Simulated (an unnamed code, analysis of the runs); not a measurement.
# Scatterers in a linear Pb chain, part 3 of 3

Aim: how strongly do single defects scatter electrons in this chain?

unnamed code; DFT RPBE, plane waves, PAW; relaxation of a chain's period (the session's first sound run).

So far, transmission at the energy nearest the Fermi level, one spin: step 5 (transmission between the leads, defect one Pb replaced by Li) 0.411.

### 6. Conductance and thermopower from T(E)

This step: Landauer integrals over the computed T(E), interpolated linearly between its energies (analysis of the runs above).

Conductance and thermopower are moments of T(E) over the thermal window; sliding the window along E stands for a gate that leaves T(E) rigid.

This step gave:

```
conductance at 300 K, interpolated from T(E) : 0.4017 G₀
thermopower at 300 K                         : 2.559 μV/K
Lorenz number over L0                        : 0.9463
```

T(E) held rigid; rough near sharp steps of T(E). Conductance at 300 K against shift of the leads' level:

```csv
shift of the leads' level (eV),conductance at 300 K (G₀)
-1.50,0.0567
-1.25,0.0655
-1.00,0.0762
-0.75,0.0902
-0.50,0.157
-0.25,0.248
0.00,0.402
0.25,0.314
0.50,0.316
0.75,0.369
1.00,0.445
1.25,0.568
1.50,0.792
```

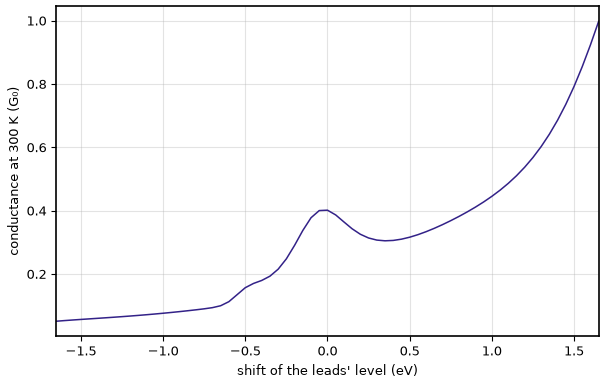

Conductance at 300 K against shift of the leads' level.

T(E) held rigid; rough near sharp steps of T(E). Thermopower at 300 K against shift of the leads' level:

```csv
shift of the leads' level (eV),thermopower at 300 K (μV/K)
-1.6,-5.35
-1.4,-4.21
-1.2,-4.30
-1.0,-4.69
-0.8,-5.13
-0.6,-22.6
-0.4,-9.36
-0.2,-22.6
0.0,2.56
0.2,6.51
0.4,-1.23
0.6,-4.41
0.8,-5.28
1.0,-6.12
1.2,-7.84
1.4,-10.1
1.6,-11.4
```

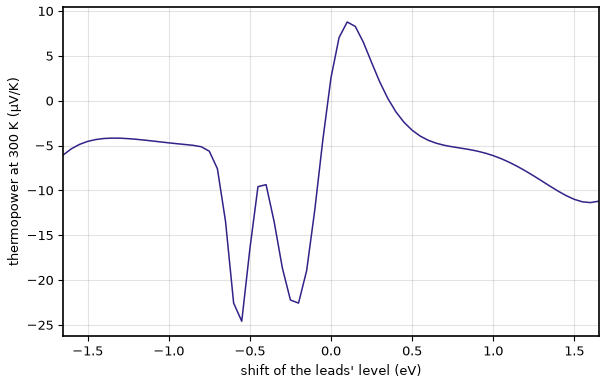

Thermopower at 300 K, plotted against shift of the leads' level.

The two levels move by half the bias each and T(E) is held rigid. The current from the zero-bias T(E) by bias:

```csv
bias (V),current from the zero-bias T(E) (μA)
0.000,0
0.100,3.09
0.200,6.06
0.300,8.82
0.400,11.3
0.500,13.6
0.600,15.7
0.700,17.7
0.800,19.6
0.900,21.5
1.000,23.3
1.100,25.1
1.200,26.9
1.300,28.6
1.400,30.3
1.500,32.1
1.600,33.9
1.700,35.7
1.800,37.6
1.900,39.5
2.000,41.5
```

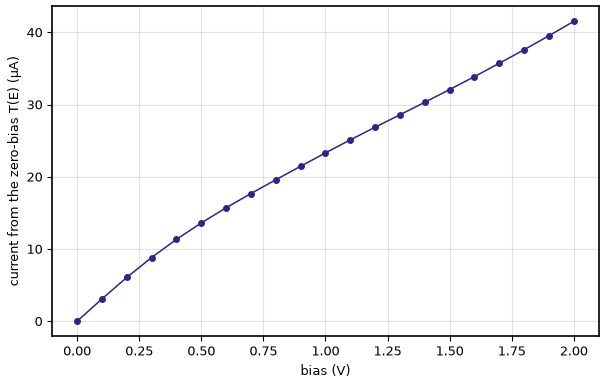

Current from the zero-bias T(E), plotted against bias.

By hand, Mott's formula: S = −(π²k²T/3e) d ln T/dE, and π²k²T/3e = 7.33 μV/K × eV at 300 K. The computed T is 0.403 at -0.075 eV and 0.382 at +0.065 eV, so d ln T/dE ≈ -0.381 per eV and S ≈ 2.79 μV/K, against 2.56 from the integrals.

The thermopower is 2.56 μV/K. The Lorenz ratio is 0.95, where the Wiedemann-Franz law gives 1. Moving the level by up to 0.1 eV either way gives -12 to 8.8 μV/K.

### 7. Transmission, defect one atom moved sideways, not relaxed

This step: DFT RPBE, plane waves, PAW; transmission of a junction in a chain (unnamed code).

System of this step: linear Pb chain, one atom moved sideways, not relaxed. The cell holds 12 atoms: 12 Pb. Cell: a = 7.500 Å, b = 7.500 Å, c = 35.471 Å, α = 90.0°, β = 90.0°, γ = 90.0°. Regions: held atoms, 8 atoms (8 Pb); free atoms, 4 atoms (4 Pb). Vacuum lies along a and b. The structure's axis is c.

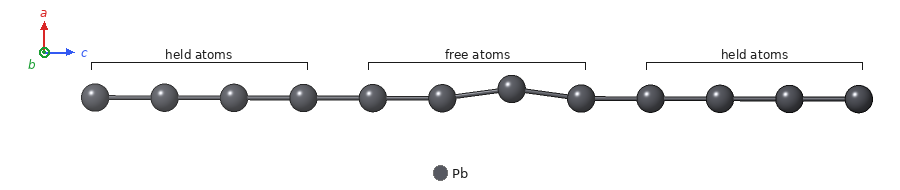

The cell of this step (lead dark grey).

The transmission is computed for this geometry in the same way.

input.yaml reads:

```yaml
crystal:
  lattice:
    - [7.5, 0.0, 0.0]
    - [0.0, 7.5, 0.0]
    - [0.0, 0.0, 35.471387501]
  atoms:
    - { symbol: Pb, position: [0.5, 0.5, 0.0] }
    - { symbol: Pb, position: [0.5, 0.5, 0.083333333] }
    - { symbol: Pb, position: [0.5, 0.5, 0.166666667] }
    - { symbol: Pb, position: [0.5, 0.5, 0.25] }
    - { symbol: Pb, position: [0.5, 0.5, 0.333333333] }
    - { symbol: Pb, position: [0.5, 0.5, 0.416666667] }
    - { symbol: Pb, position: [0.553333333, 0.5, 0.5] }
    - { symbol: Pb, position: [0.5, 0.5, 0.583333333] }
    - { symbol: Pb, position: [0.5, 0.5, 0.666666667] }
    - { symbol: Pb, position: [0.5, 0.5, 0.75] }
    - { symbol: Pb, position: [0.5, 0.5, 0.833333333] }
    - { symbol: Pb, position: [0.5, 0.5, 0.916666667] }
kpoints:
  mp_grid: { grid: [1, 1, 4] }
scf:
  occupations: { method: fermi_dirac, width: 0.05 }
hamiltonian:
  xc: rpbe
output:
  transmission:
    e_range: [-2, 2]
    de: 0.035
    kmesh: [1, 1]
    reduced_basis: true
    leads: [[11, 0]]
  dos: { projected: true, e_range: [-4, 3] }
  write_potential: true
  write_density: true
  volumetric_format: npy
```

The run is started by

```
$ dft run input.yaml --threads 4 --pin off --max-ram 8192MiB --backend cpu --events-out ev --progress --plain --runs-dir out
```

Numbers of over 12 decimals in the logs are rounded to 6 here.

The log of the run:

```text
[...]
Crystal: 12 atoms, lattice volume = 1995.266 Å³
Basis set: ecut = 420 eV, 39055 PW (Γ)
Bands: 101, of which v1, the nominal top of the filled ones, is band 84 counted from 1 (83 counted from 0)
Symmetry: 4 space group operations
[...]
k-points: 3 of 4
[...]
SCF iter   1: F=—  HF=-143046.400542 eV  |F-HF|=—  |Δ(HF+E_count)|=         —  Δρ=1.31e-3  dr2=7.27e-2  ethr=1.77e-3  ⟨swp⟩=6.3  Hψ=1129  notcnv=0
[...]
SCF iter   8: F=-143046.387473 eV  HF=-143046.387473 eV  |F-HF|=1.28e-9  |Δ(HF+E_count)|=   1.68e-7  Δρ=5.12e-7  dr2=8.35e-9  ethr=5.95e-11  ⟨swp⟩=10.3  Hψ=787  notcnv=0
SCF 1 converged in 8 iterations: F = -143046.387473 eV  dr2 = 8.35e-9
[...]
transmission: 45 of 270 steps passed
transmission: 90 of 270 steps passed
[...]
transmission: 270 of 270 steps passed
[...]
SCF converged after 8 iterations
Free energy (F): -143046.387473 eV
[...]
Internal energy: -143046.252050 eV  (E = F + TS)
E sigma→0 (E₀):  -143046.319761 eV
Entropy (-TS):   -0.135423 eV (-11.285 meV/atom)
Fermi energy:    -1.165843 eV
[...]
--- Band table (eV) ---
  k-point 0: bands = [... 80 lower, -1.6587, -1.2714, -1.2663, -1.2602, -1.2589, -0.6920, -0.6881, -0.6068, ... 13 higher]
  k-point 1: bands = [... 80 lower, -1.5821, -1.4122, -1.3871, -1.1225, -1.1169, -1.0870, -0.7894, -0.7597, ... 13 higher]
  k-point 2: bands = [... 80 lower, -1.5010, -1.4969, -1.4747, -1.4228, -0.9614, -0.9593, -0.9584, -0.9451, ... 13 higher]
--- Transmission ---
  basis      : 497 plane waves across, 45 finite elements along
  points     : 1, standing for a mesh of 1 x 1
[...]
filled         : 13.9 meV over the level at which it is neutral
    channels       : 3.000000e0 a spin
[...]
junction   : crystal 0 to crystal 0, 1.48 to 33.99 Å
    transmission   : 2.983973e0 a spin
[...]
conductance    : 4.1103e14 S/m² at 300 K (4.1103e14 on every other energy)
[...]
resistance     : 1.3028e-5 Ω µm² beyond half of each lead's own
```

Elapsed: 42 s, on 4 threads of Arm Neoverse V2, shared host; peak memory 2.5 GiB.

This step gave:

```yaml
energy_at_zero_smearing: -143046.3198 eV
transmission_at_the_energy_nearest_the_fermi_level_one_spin: 2.984
step_of_the_lead_s_hamiltonian: 5.4 meV
conductance_of_the_junction: 2.984 G₀
```

The transmission, one spin by energy, zero at the Fermi level:

```csv
energy (eV),"transmission, one spin"
-2.000,0.992
-1.510,0.994
-0.985,0.989
-0.495,2.85
-0.005,2.98
0.485,3.00
1.010,3.00
1.500,2.99
```

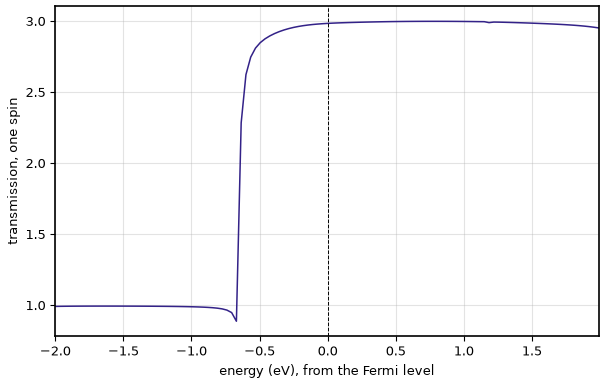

Transmission, one spin against energy.

The open channels of the lead, one spin by energy, zero at the Fermi level:

```csv
energy (eV),"open channels of the lead, one spin"
-2.0000,1
-1.7550,1
-1.5100,1
-1.2650,1
-0.9850,1
-0.7400,1
-0.4950,3
-0.2500,3
-0.0050,3
0.2400,3
0.4850,3
0.7650,3
1.0100,3
1.2550,3
1.5000,3
1.7450,3
```

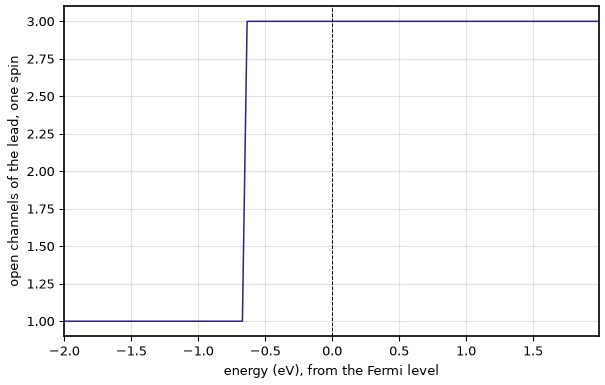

Open channels of the lead, one spin against energy.

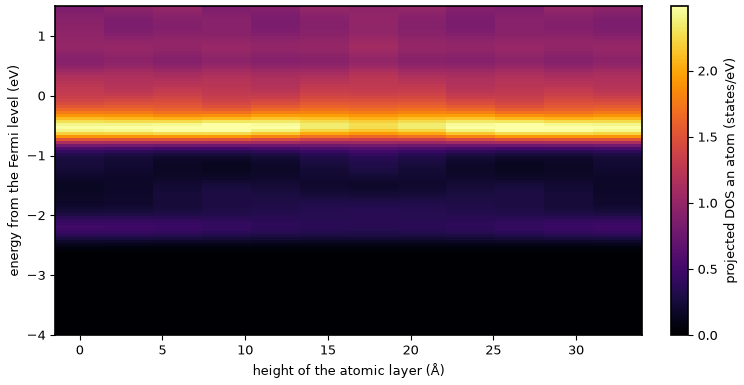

Projected DOS an atom over height of the atomic layer and energy from the Fermi level. Layers: Pb Pb Pb Pb Pb Pb Pb Pb Pb Pb Pb Pb (hydrogen named only where alone); broadened by a Gaussian of 0.15 eV, since few k-points sample the long cell.

The conductance is 2.98 G₀, with 3 channels a spin open in the lead. The lead's Hamiltonian steps by 5.4 meV, which the program lets pass, though it counts in the error estimate.

### 8. Landauer integrals

This step: Landauer integrals over the computed T(E), interpolated linearly between its energies (analysis of the runs above).

Numbers from this step:

* conductance at 300 K, interpolated from T(E): 2.984 G₀
* thermopower at 300 K: -0.1367 μV/K
* Lorenz number over L0: 0.9991

T(E) held rigid; rough near sharp steps of T(E). The conductance at 300 K by shift of the leads' level:

```csv
shift of the leads' level (eV),conductance at 300 K (G₀)
-1.50,0.994
-1.25,0.993
-1.00,0.990
-0.75,0.997
-0.50,2.82
-0.25,2.95
0.00,2.98
0.25,2.99
0.50,3.00
0.75,3.00
1.00,3.00
1.25,2.99
1.50,2.99
```

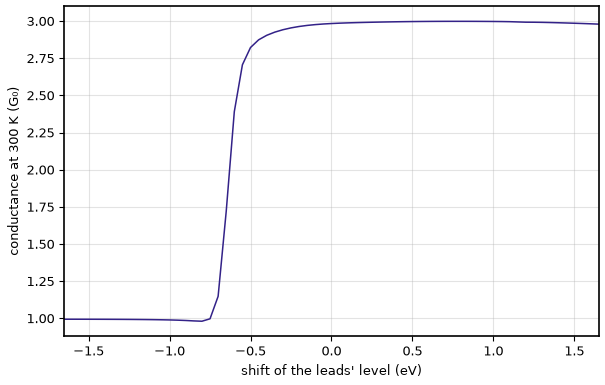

Conductance at 300 K against shift of the leads' level.

T(E) held rigid; rough near sharp steps of T(E). The thermopower at 300 K by shift of the leads' level:

```csv
shift of the leads' level (eV),thermopower at 300 K (μV/K)
-1.50,0.0170
-1.25,0.0554
-1.00,0.194
-0.75,-11.6
-0.50,-4.44
-0.25,-0.543
0.00,-0.137
0.25,-0.0590
0.50,-0.0295
0.75,-0.00247
1.00,0.0233
1.25,0.0259
1.50,0.0867
```

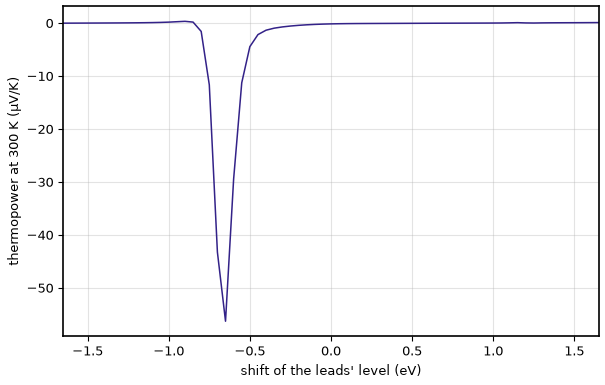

Thermopower at 300 K, plotted against shift of the leads' level.

The two levels move by half the bias each and T(E) is held rigid. Current from the zero-bias T(E) against bias:

```csv
bias (V),current from the zero-bias T(E) (μA)
0.000,0
0.100,23.1
0.200,46.2
0.300,69.3
0.400,92.4
0.500,115
0.600,138
0.700,161
0.800,184
0.900,207
1.000,230
1.100,252
1.200,274
1.300,293
1.400,310
1.500,326
1.600,342
1.700,357
1.800,372
1.900,388
2.000,403
```

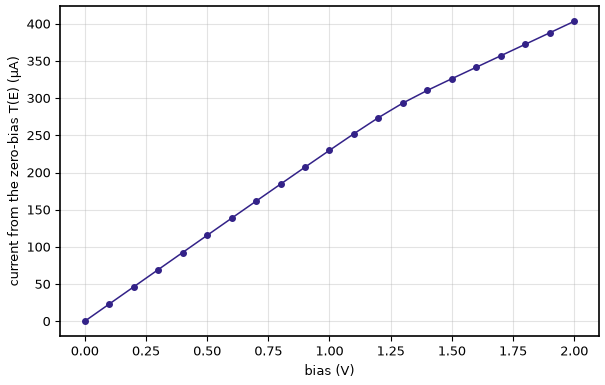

Current from the zero-bias T(E), plotted against bias.

The thermopower is -0.137 μV/K. The Lorenz ratio is 1.00, where the Wiedemann-Franz law gives 1. Moving the level by up to 0.1 eV either way gives -0.24 to -0.087 μV/K.

### 9. Outcome

| Quantity | Value |
| --- | --- |
| conductance of the perfect wire | 3.00 G₀ |
| conductance, one Pb replaced by Li | 0.402 G₀ |
| thermopower, one Pb replaced by Li | 2.56 μV/K |
| conductance, one atom moved sideways, not relaxed | 2.98 G₀ |
| thermopower, one atom moved sideways, not relaxed | -0.137 μV/K |

**Reading.** The lowest conductance comes with one Pb replaced by Li (0.402 G₀) and the highest with one atom moved sideways, not relaxed (2.98 G₀). With one Pb replaced by Li, 13 % of the conductance of that run's own lead (3.00 G₀) is left, so it blocks most of the current. With one atom moved sideways, not relaxed, 99 % of the conductance of that run's own lead (3.00 G₀) is left, so it scatters little at the Fermi level. Transport is coherent and elastic here: the atoms are frozen, so scattering by vibrations plays no part. Spin-orbit coupling is left out, which matters for the bands of heavy atoms. In 1 run the program finds the step of the lead's Hamiltonian too large, so longer leads may change the transmission. One term of the program's error estimate for a conductance, of a junction or of the perfect wire, reaches 15 % in this session. A cell with an odd number of electrons ran without spin; a level of the scatterer near the Fermi level could split if spin were allowed. The lead's cell of one atom keeps the chain straight and evenly spaced; a zigzag or dimerised form may lie lower.

[Logs are printed without paths, hosts, clocks, repeated set-up lines and the standing remarks that a program may print on its own settings, such as how far it seeks lower states.]

[Hosts, paths, dates, database ids (printed as entryN), source tags and the programs' standing remarks are cut or masked in the printed files.]
